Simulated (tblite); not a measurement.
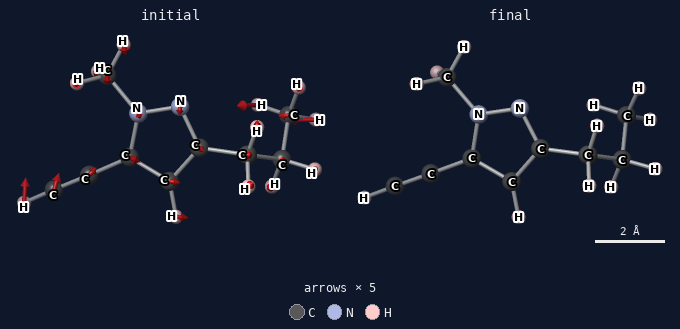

The structure of C$_{9}$H$_{12}$N$_{2}$ before (left) and after (right) a relaxation, at one scale. The red arrows give the displacements, 5 times their true length.

The picture is a ball-and-stick view, seen face on.

The calculation used tblite 0.8.0, GFN2-xTB geometry optimisation, gas phase. 

**Describe what moved and what it gained.**

An H atom moves most after the best rigid fit: 0.19 Å. Largest moves by element: H 0.19 Å, C 0.10 Å, N 0.05 Å. Among the contacts that change: C–C 1.429 → 1.403 Å, C–H 1.108 → 1.093 Å, C–N 1.341 → 1.326 Å, N–N 1.339 → 1.326 Å. Bond angles that change, for instance: C–C–N 127.6° → 122.6°, C–C–C 126.9° → 131.0°, N–C–H 108.0° → 110.7°. Over 55 geometry steps the energy falls by 3.16 kcal/mol. Cost: 1.2 s on 2 threads of Intel(R) Xeon(R) Platinum 8259CL CPU @ 2.50GHz, on a shared host.
